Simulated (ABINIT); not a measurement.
# The crystal structure of LaP

LaP, cubic, space group F4̄3m (No. 216), with a = 6.538 Å. The picture shows the structure after relaxing cell and atoms with PBEsol in ABINIT.

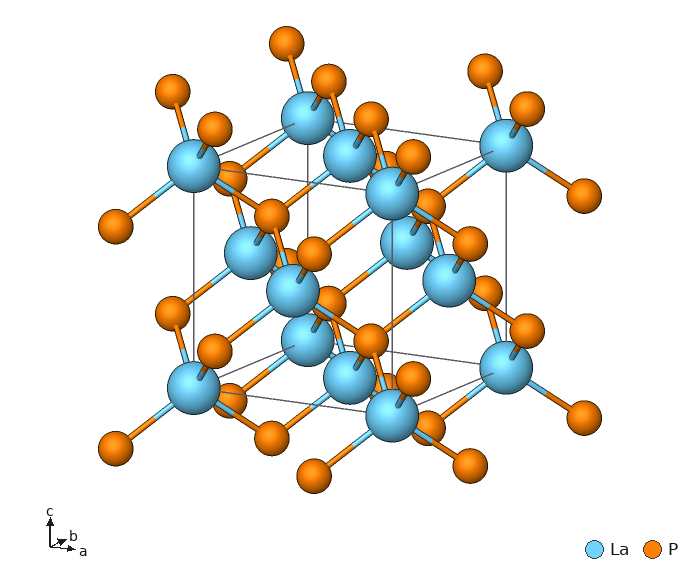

The frame is the conventional cell. Atoms beyond the cell are drawn where they complete the neighbours of those inside.

Around each La lie four P, at the corners of a regular tetrahedron, 2.83 Å away. The LaP₄ tetrahedra share corners with one another. Each P is bound to four La. The bonds link all atoms into one three-dimensional net.

The conventional cell holds 4 formula units in 279.5 Å³, which makes a density of 4.04 g/cm³. This arrangement was built for the calculation; it isn't taken from a measured crystal.

Cost of the run (ABINIT, relax cell and atoms, PBEsol, LaP, 2 atoms, k-mesh 4×4×4, cutoff 55 Ha): 75 s of wall time on 4 MPI ranks of Arm Neoverse V2, shared host.
